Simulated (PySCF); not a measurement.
```xyz
14
charge 0, multiplicity 1
C     2.2992    1.0036   -0.3424
C     1.7336   -0.1376    0.0641
C     0.2904   -0.3956    0.0315
C    -0.2249   -1.5660    0.4585
O    -0.4310    0.6339   -0.4548
Ge   -2.2260    0.6288   -0.5965
H     1.6843    1.8194   -0.7296
H     3.3809    1.1474   -0.2971
H     2.3477   -0.9553    0.4529
H    -1.2958   -1.7812    0.4439
H     0.4368   -2.3446    0.8380
H    -2.8312    0.4457    0.8053
H    -2.5194    2.0117   -1.1842
H    -2.6459   -0.5113   -1.5390
```

Describe the molecule in this file.

The molecule is C₄H₈GeO. SMILES: `C=CC(=C)[O][GeH3]`. Among its groups: alkene. The point group is Cs. Coordination: 4 C trigonal planar; 1 O bent; 1 Ge tetrahedral.

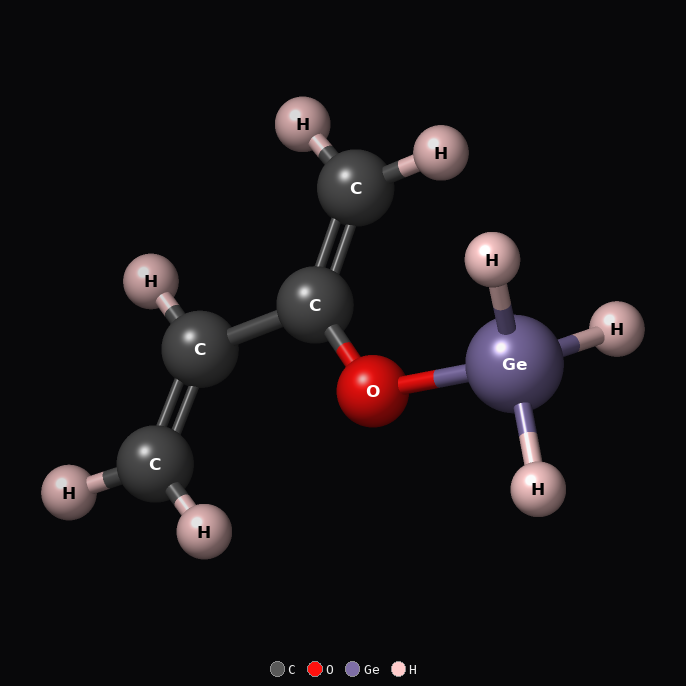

The picture comes from a calculation with PySCF.

Time and hardware: the TDDFT wB97X-D/def2-SVPD run behind this (14 atoms in its input) took 55 s (wall time) on one thread (processor not recorded).
